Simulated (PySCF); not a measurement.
C2H10BNO2Si2

Input

```
{"job": {"kind": "uv", "xc": "PBE0", "basis": "def2-SVPD", "ip": true, "dynamic": false}, "charge": 0, "multiplicity": 1}
O      2.272445    -1.398686    -0.483114
B      1.882564    -0.100066    -0.588169
O      2.651283     0.728301    -1.362772
C      0.554226     0.369035     0.109258
C      0.032996    -0.542311     1.244527
Si    -1.819973    -0.249580     1.471437
N     -2.214373     0.227637    -0.163091
Si    -0.833117     0.502129    -1.185002
H      3.068125    -1.565185    -1.000764
H      2.328865     1.633226    -1.389560
H      0.671794     1.406147     0.476469
H      0.179431    -1.597961     0.960428
H      0.608193    -0.395454     2.172927
H     -2.122186     0.821684     2.478771
H     -2.570714    -1.471181     1.904567
H     -3.168074     0.304934    -0.497702
H     -0.697892    -0.509594    -2.283229
H     -0.837873     1.847171    -1.849635
```

Command:

```sh
OMP_NUM_THREADS=1 python probes_run.py task.json out
```

Geometry: PBE0-D3(BJ)/def2-SVP.

All numbers below come from PBE0/def2-SVPD, SCF density, gas phase in PySCF.

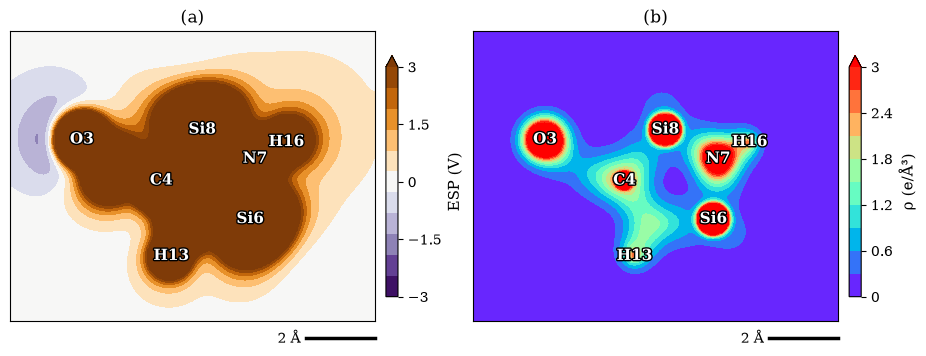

Figure 1. (a) electrostatic potential; (b) total electron density on the plane of atoms Si6, N7 and H16.

Q: Read the bonding off the picture.

A:
- The section cuts through O, C, Si, N and H sites.
- Si–N (1.74 Å): ρ at the midpoint is about 1 e/Å³.
- C–Si (1.90 Å): ρ at the midpoint is about 0.91 e/Å³.
- N–H (1.01 Å): ρ at the midpoint is about 2.7 e/Å³.
- In this plane, outside the dense part of the molecule, the potential is most negative (−1.4 V) near O3.

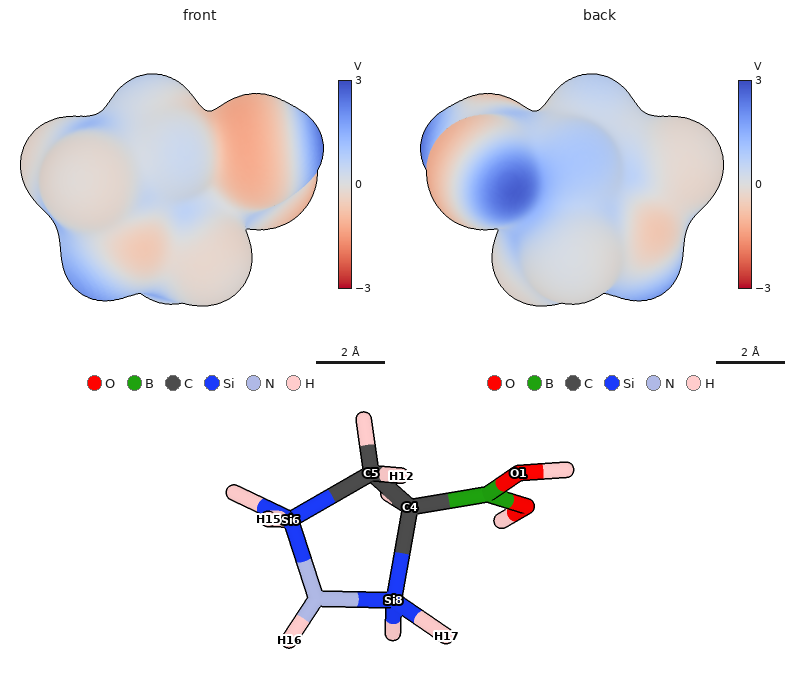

Figure 2. The molecular electrostatic potential painted on the density surface at 0.002 e/bohr³, seen from the front and from behind; red is negative and blue positive. The bare structure is drawn below in the same view.

Q: Describe the electrostatic potential map.

A: The most negative region (about −1.2 V) lies over O1, the most positive (about +2.6 V) over H10. O1 is a likely acceptor of a hydrogen bond.

The TDDFT PBE0/def2-SVPD run behind this (18 atoms in its input) needed 8.1 min (wall time) on one thread of Arm Neoverse N1, with a peak memory of 1.2 GiB. The host was shared with other jobs.
